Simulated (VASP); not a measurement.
# Single-point calculation of BeS

System: BeS (Fm-3m, 2 atoms in the cell).
Method: DFT, plane waves, PAW, settings varied from a r2SCAN run (VASP 6.6.1).

The structure was built on a prototype by a generator. The run did not end well. The geometry comes from this level: r2SCAN (a point of a series of strains).

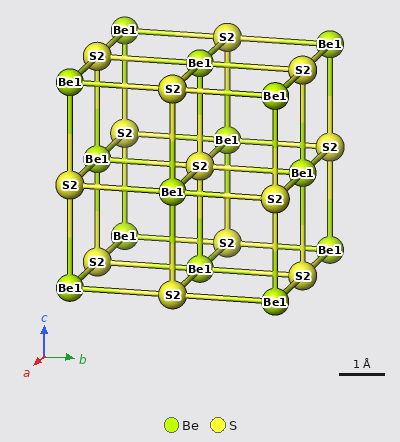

Figure 1. The structure (ball-and-stick view of the cell 4 times as large as that of the calculation, set on its symmetry axes, seen slightly off an axis; atoms are numbered from 1 in the order of the input). Near neighbours in the crystal (not all of them lie inside the picture): Be has 6 S at 2.39 Å; S has 6 Be at 2.39 Å.

INCAR:
```
ENCUT = 520.000000
SIGMA = 0.010000
EDIFF = 1.00e-07
METAGGA = R2SCAN
PREC = Accurate
IBRION = -1
ISIF = 2
ISMEAR = 0
NBANDS = 11
NSW = 0
LASPH = .TRUE.
LCHARG = .FALSE.
LWAVE = .FALSE.
LREAL = .FALSE.
NELM = 62
ALGO = Damped
TIME = 4.0
```

KPOINTS:
```
KPOINTS created by Atomic Simulation Environment
0
Gamma
10 10 10
0 0 0
```

POSCAR:
```
Be S
 1.0000000000000000
     0.0000000000000000    2.3868161129000001    2.3868161129000001
     2.3868161129000001    0.0000000000000000    2.3868161129000001
     2.3868161129000001    2.3868161129000001    0.0000000000000000
 Be  S
   1   1
Cartesian
  0.0000000000000000  0.0000000000000000  0.0000000000000000
  2.3868161129000001  2.3868161129000001  2.3868161129000001
```

Run on 1 CPU thread, shared host.

Launch command:
```bash
mpirun -np 1 vasp_std
```

OSZICAR:
```
N       E                     dE             d eps       ncg     rms           ort
DAV:   1     0.287819069420E+02    0.28782E+02   -0.40836E+03   517   0.708E+02
DAV:   2    -0.918565427372E+01   -0.37968E+02   -0.35846E+02   517   0.142E+02
DAV:   3    -0.141566311423E+02   -0.49710E+01   -0.44416E+01   517   0.473E+01
DAV:   4    -0.149568339968E+02   -0.80020E+00   -0.78220E+00   517   0.186E+01
DAV:   5    -0.150672960734E+02   -0.11046E+00   -0.10795E+00   517   0.592E+00
SDA:   6    -0.133194196874E+02    0.17479E+01   -0.17144E+01   517   0.429E+00   0.000E+00
DMP:   7    -0.103125206106E+02    0.30069E+01   -0.33981E+02   517   0.818E+01  -0.185E+01
DMP:   8     0.378398729565E+02    0.48152E+02   -0.72781E+03   517   0.177E+03  -0.266E+02
DMP:   9     0.294968635972E+03    0.25713E+03   -0.49853E+04   517   0.123E+04  -0.108E+03
DMP:  10     0.148471734307E+03   -0.14650E+03   -0.24060E+04   517   0.588E+03  -0.761E+02
DMP:  11     0.752438300752E+03    0.60397E+03   -0.14142E+05   517   0.348E+04  -0.302E+03
DMP:  12     0.391372097360E+03   -0.36107E+03   -0.61893E+04   517   0.152E+04  -0.145E+03
DMP:  13     0.112478722937E+04    0.73342E+03   -0.14059E+05   517   0.347E+04  -0.266E+03
DMP:  14     0.834741159131E+03   -0.29005E+03   -0.11510E+05   517   0.284E+04  -0.217E+03
DMP:  15     0.929670569329E+03    0.94929E+02   -0.10260E+05   517   0.253E+04  -0.184E+03
DMP:  16     0.882593535365E+03   -0.47077E+02   -0.10902E+05   517   0.269E+04  -0.202E+03
DMP:  17     0.688629780543E+03   -0.19396E+03   -0.90834E+04   517   0.223E+04  -0.222E+03
DMP:  18     0.809934006709E+03    0.12130E+03   -0.95007E+04   517   0.233E+04  -0.236E+03
DMP:  19     0.741865196795E+03   -0.68069E+02   -0.10123E+05   517   0.248E+04  -0.285E+03
DMP:  20     0.755441622679E+03    0.13576E+02   -0.84804E+04   517   0.207E+04  -0.279E+03
DMP:  21     0.802796699307E+03    0.47355E+02   -0.96641E+04   517   0.236E+04  -0.315E+03
DMP:  22     0.759986497076E+03   -0.42810E+02   -0.78729E+04   517   0.192E+04  -0.300E+03
DMP:  23     0.789748880614E+03    0.29762E+02   -0.79583E+04   517   0.193E+04  -0.328E+03
DMP:  24     0.754791436375E+03   -0.34957E+02   -0.70451E+04   517   0.171E+04  -0.307E+03
DMP:  25     0.796898891677E+03    0.42107E+02   -0.71752E+04   517   0.174E+04  -0.336E+03
DMP:  26     0.749534299851E+03   -0.47365E+02   -0.60107E+04   517   0.145E+04  -0.311E+03
DMP:  27     0.783290130490E+03    0.33756E+02   -0.60233E+04   517   0.145E+04  -0.337E+03
DMP:  28     0.731174611038E+03   -0.52116E+02   -0.49118E+04   517   0.117E+04  -0.311E+03
DMP:  29     0.712857413531E+03   -0.18317E+02   -0.45173E+04   517   0.107E+04  -0.328E+03
DMP:  30     0.689884500944E+03   -0.22973E+02   -0.41550E+04   517   0.986E+03  -0.305E+03
DMP:  31     0.652634873109E+03   -0.37250E+02   -0.36303E+04   517   0.854E+03  -0.315E+03
DMP:  32     0.641521769124E+03   -0.11113E+02   -0.34781E+04   517   0.818E+03  -0.299E+03
DMP:  33     0.590484074658E+03   -0.51038E+02   -0.30623E+04   517   0.715E+03  -0.295E+03
DMP:  34     0.548565710155E+03   -0.41918E+02   -0.26706E+04   517   0.622E+03  -0.267E+03
DMP:  35     0.487625685505E+03   -0.60940E+02   -0.22687E+04   517   0.525E+03  -0.246E+03
DMP:  36     0.435293603415E+03   -0.52332E+02   -0.19451E+04   517   0.448E+03  -0.221E+03
DMP:  37     0.412517256086E+03   -0.22776E+02   -0.18701E+04   517   0.429E+03  -0.224E+03
DMP:  38     0.335193544517E+03   -0.77324E+02   -0.13840E+04   517   0.317E+03  -0.172E+03
DMP:  39     0.326230206309E+03   -0.89633E+01   -0.13937E+04   517   0.318E+03  -0.179E+03
DMP:  40     0.284931979830E+03   -0.41298E+02   -0.11561E+04   517   0.263E+03  -0.149E+03
DMP:  41     0.281236217436E+03   -0.36958E+01   -0.11388E+04   517   0.258E+03  -0.156E+03
DMP:  42     0.248338323625E+03   -0.32898E+02   -0.96273E+03   517   0.219E+03  -0.128E+03
DMP:  43     0.249990354179E+03    0.16520E+01   -0.96366E+03   517   0.218E+03  -0.136E+03
DMP:  44     0.229351116997E+03   -0.20639E+02   -0.85385E+03   517   0.192E+03  -0.123E+03
DMP:  45     0.212503686893E+03   -0.16847E+02   -0.81120E+03   517   0.183E+03  -0.115E+03
DMP:  46     0.209062764699E+03   -0.34409E+01   -0.74321E+03   517   0.166E+03  -0.113E+03
DMP:  47     0.214239596496E+03    0.51768E+01   -0.91377E+03   517   0.208E+03  -0.119E+03
DMP:  48     0.226280066842E+03    0.12040E+02   -0.87135E+03   517   0.198E+03  -0.118E+03
DMP:  49     0.212128794204E+03   -0.14151E+02   -0.91837E+03   517   0.210E+03  -0.116E+03
DMP:  50     0.225633871781E+03    0.13505E+02   -0.90411E+03   517   0.205E+03  -0.121E+03
DMP:  51     0.227405112131E+03    0.17712E+01   -0.97688E+03   517   0.223E+03  -0.123E+03
DMP:  52     0.230864955795E+03    0.34598E+01   -0.97304E+03   517   0.222E+03  -0.121E+03
DMP:  53     0.225967708579E+03   -0.48972E+01   -0.94691E+03   517   0.216E+03  -0.122E+03
DMP:  54     0.242150674372E+03    0.16183E+02   -0.10310E+04   517   0.236E+03  -0.127E+03
DMP:  55     0.219711318597E+03   -0.22439E+02   -0.88134E+03   517   0.200E+03  -0.120E+03
DMP:  56     0.242075870860E+03    0.22365E+02   -0.10176E+04   517   0.233E+03  -0.127E+03
DMP:  57     0.218264420246E+03   -0.23811E+02   -0.89352E+03   517   0.203E+03  -0.119E+03
DMP:  58     0.246354619406E+03    0.28090E+02   -0.10474E+04   517   0.240E+03  -0.129E+03
DMP:  59     0.221391322529E+03   -0.24963E+02   -0.90860E+03   517   0.207E+03  -0.119E+03
DMP:  60     0.260319156416E+03    0.38928E+02   -0.11447E+04   517   0.263E+03  -0.134E+03
DMP:  61     0.225434021758E+03   -0.34885E+02   -0.93263E+03   517   0.213E+03  -0.117E+03
DMP:  62     0.262345403155E+03    0.36911E+02   -0.11352E+04   517   0.261E+03  -0.133E+03
   1 F= 0.26234540E+03 E0= 0.26234547E+03  d E =-.128703E-03
```

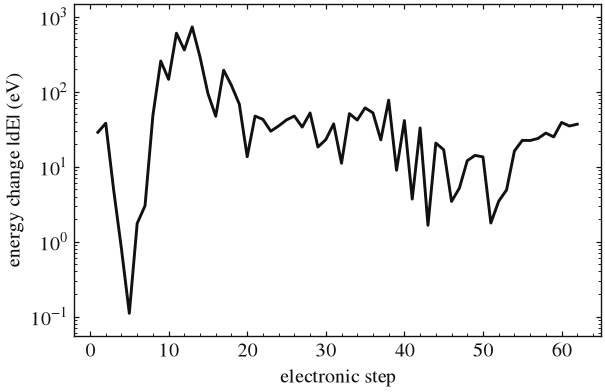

Figure 2. Convergence of the self-consistent field: energy change |dE| against the electronic step. It takes 62 electronic steps. The density is held fixed in the first few steps, and dE rises again when its update begins.

Parts of OUTCAR:
```
k-points           NKPTS =     47   k-points in BZ     NKDIM =     47   number of bands    NBANDS=     11

   NELECT =       8.0000    total number of electrons

   dimension x,y,z NGX =    28 NGY =   28 NGZ =   28
   dimension x,y,z NGXF=    56 NGYF=   56 NGZF=   56

  energy-cutoff  :      520.00
  volume of cell :       27.19
      direct lattice vectors                 reciprocal lattice vectors
     0.000000000  2.386816113  2.386816113    -0.209484089  0.209484089  0.209484089
     2.386816113  0.000000000  2.386816113     0.209484089 -0.209484089  0.209484089
     2.386816113  2.386816113  0.000000000     0.209484089  0.209484089 -0.209484089

 k-points in reciprocal lattice and weights: KPOINTS created by Atomic Simulation Env
   0.00000000  0.00000000  0.00000000       0.001
   0.10000000  0.00000000  0.00000000       0.008
   0.20000000  0.00000000  0.00000000       0.008
   0.30000000  0.00000000  0.00000000       0.008
   0.40000000  0.00000000  0.00000000       0.008
   0.50000000  0.00000000  0.00000000       0.004
   0.10000000  0.10000000  0.00000000       0.006
   0.20000000  0.10000000  0.00000000       0.024
   0.30000000  0.10000000  0.00000000       0.024
   0.40000000  0.10000000  0.00000000       0.024
   0.50000000  0.10000000  0.00000000       0.024
  -0.40000000  0.10000000  0.00000000       0.024
  -0.30000000  0.10000000  0.00000000       0.024
  -0.20000000  0.10000000  0.00000000       0.024
  -0.10000000  0.10000000  0.00000000       0.012
   0.20000000  0.20000000  0.00000000       0.006
   0.30000000  0.20000000  0.00000000       0.024
   0.40000000  0.20000000  0.00000000       0.024
   0.50000000  0.20000000  0.00000000       0.024
  -0.40000000  0.20000000  0.00000000       0.024
  -0.30000000  0.20000000  0.00000000       0.024
  -0.20000000  0.20000000  0.00000000       0.012
   0.30000000  0.30000000  0.00000000       0.006
   0.40000000  0.30000000  0.00000000       0.024
   0.50000000  0.30000000  0.00000000       0.024
  -0.40000000  0.30000000  0.00000000       0.024
  -0.30000000  0.30000000  0.00000000       0.012
   0.40000000  0.40000000  0.00000000       0.006
   0.50000000  0.40000000  0.00000000       0.024
  -0.40000000  0.40000000  0.00000000       0.012
   0.50000000  0.50000000  0.00000000       0.003
   0.30000000  0.20000000  0.10000000       0.024
   0.40000000  0.20000000  0.10000000       0.048
   0.50000000  0.20000000  0.10000000       0.048
  -0.40000000  0.20000000  0.10000000       0.024
   0.40000000  0.30000000  0.10000000       0.024
   0.50000000  0.30000000  0.10000000       0.048
  -0.40000000  0.30000000  0.10000000       0.048
  -0.30000000  0.30000000  0.10000000       0.048
  -0.20000000  0.30000000  0.10000000       0.024
   0.50000000  0.40000000  0.10000000       0.024
  -0.40000000  0.40000000  0.10000000       0.048
  -0.30000000  0.40000000  0.10000000       0.024
  -0.40000000  0.50000000  0.10000000       0.012
  -0.40000000  0.40000000  0.20000000       0.024
  -0.30000000  0.40000000  0.20000000       0.024
  -0.30000000  0.50000000  0.20000000       0.012

 k-point     1 :       0.0000    0.0000    0.0000
  band No.  band energies     occupation
      1      10.0852      2.00000
      2      13.2814      2.00000
      3      21.4378      2.00000
      4      20.4178      0.00000
      5      22.7486      0.00000
      6      17.8415      0.00000
      7      21.7963      0.00000
      8      24.1322      0.00000
      9      16.7653      0.00000
     10      13.5977      0.00000
     11      15.6462      0.00000

 k-point     2 :       0.1000    0.0000    0.0000
  band No.  band energies     occupation
      1      -2.1187      2.00000
      2       7.3919      2.00000
      3      10.9729      2.00000
      4      15.0483      2.00000
      5       9.8405      0.00000
      6       9.1611      0.00000
      7      11.7926      0.00000
      8      10.1055      0.00000
      9       8.9074      0.00000
     10       6.2859      0.00000
     11       4.1227      0.00000

 k-point     3 :       0.2000    0.0000    0.0000
  band No.  band energies     occupation
      1       5.2477      2.00000
      2       8.8205      2.00000
      3      12.8647      2.00000
      4      21.4812      2.00000
      5      19.5152      0.00000
      6      21.8761      0.00000
      7      20.2297      0.00000
      8      18.8212      0.00000
      9      21.6655      0.00000
     10      15.1009      0.00000
     11      51.2204      0.00000

 k-point     4 :       0.3000    0.0000    0.0000
  band No.  band energies     occupation
      1      -3.7967      2.00000
      2      10.9492      2.00000
      3      21.8065      2.00000
      4      20.6299      0.00000
      5      20.5097      0.00000
      6      23.2455      0.00000
      7      19.1082      0.00000
      8      16.7405      0.00000
      9      17.9985      0.00000
     10      13.8316      0.00000
     11      56.2014      0.00000

 k-point     5 :       0.4000    0.0000    0.0000
  band No.  band energies     occupation
      1       2.9523      2.00000
      2       6.3905      2.00000
      3      10.6843      2.00000
      4      14.9478      2.00000
      5      10.3470      0.00000
      6       8.8749      0.00000
      7       8.9902      0.00000
      8      20.4581      0.00000
      9      19.5192      0.00000
     10      20.3274      0.00000
     11     147.5708      0.00000

 [... the levels of 41 k-points are left out ...]

 k-point    47 :      -0.3000    0.5000    0.2000
  band No.  band energies     occupation
      1       2.8822      2.00000
      2       7.2824      2.00000
      3      19.2966      2.00000
      4      24.1056      2.00000
      5      14.9225      0.00000
      6      21.3480      0.00000
      7      20.3582      0.00000
      8      21.4067      0.00000
      9      23.1731      0.00000
     10     107.8556      0.00000
     11     150.5241      0.00000

  Total       41.4448072     41.4448072     41.4448072      0.0000000      0.0000000     -0.0000000
  in kB     2441.7085665   2441.7085665   2441.7085665      0.0000000      0.0000000     -0.0000000
  external PRESSURE =    2441.7085665 kB  Pullay stress =       0.0000000 kB

 POSITION                                       TOTAL-FORCE (eV/Angst)
 -----------------------------------------------------------------------------------
      0.00000      0.00000      0.00000         0.000000      0.000000      0.000000
      2.38682      2.38682      2.38682        -0.000000     -0.000000     -0.000000
 -----------------------------------------------------------------------------------
    total drift:                                0.000000      0.000000      0.000000

  FREE ENERGIE OF THE ION-ELECTRON SYSTEM (eV)
  ---------------------------------------------------
  free  energy   TOTEN  =       262.3454031548 eV

  energy  without entropy=      262.3455318578  energy(sigma->0) =      262.34546751
```

Outcome:

```csv
quantity,value
outcome,not converged
space group (tolerance 0.01 Å),Fm-3m (225)
wall time,2.9 min
peak memory,0.17 GiB
```

Diagnosis:

Some settings of this run were drawn to be unusual or wrong (NELM = 62; ALGO = Damped; TIME = 4.0). The run did not converge. Its last values are not results.

Hardware: one MPI rank of Intel Xeon Platinum 8488C. The machine was shared with other jobs.
